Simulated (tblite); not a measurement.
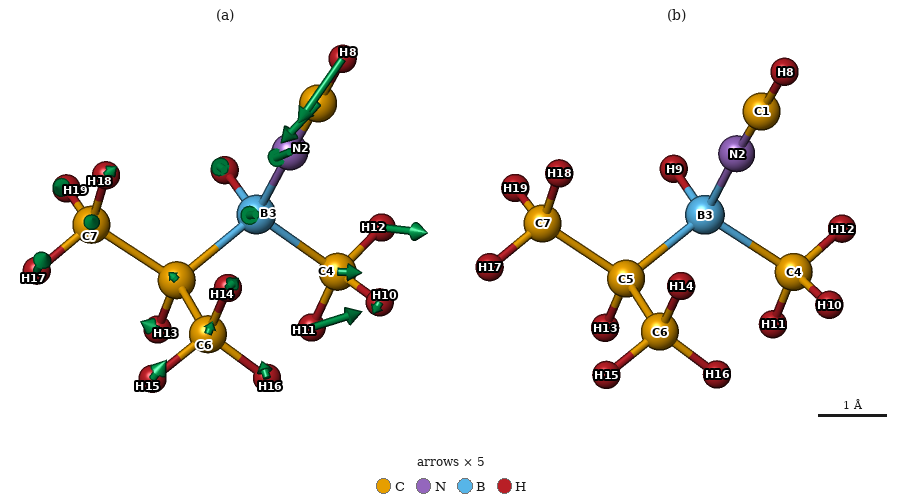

The structure of C5H12BN before (left) and after (right) a relaxation, at one scale. The green arrows give the displacements, 5 times their true length.

The picture is a ball-and-stick view, seen at a tilt.

All numbers below come from GFN2-xTB geometry optimisation, gas phase (tblite). 

> Summarise the run.

The energy falls by 0.231 eV in 67 geometry steps. H8 moves most after the best rigid fit: 0.23 Å. By element the largest moves are H 0.23 Å, C 0.17 Å, N 0.14 Å, B 0.11 Å. Some distances before and after: B3–C4 1.593 → 1.638 Å, C4–H10 1.124 → 1.088 Å, N2–B3 1.480 → 1.447 Å, C4–H11 1.114 → 1.086 Å. Bond angles that change, for instance: C4–B3–H9 107.4° → 112.4°, C1–N2–B3 178.5° → 174.1°, N2–B3–C4 110.7° → 106.3°. Cost: 0.64 s on 1 thread of Arm Neoverse N1, with other jobs on the host.
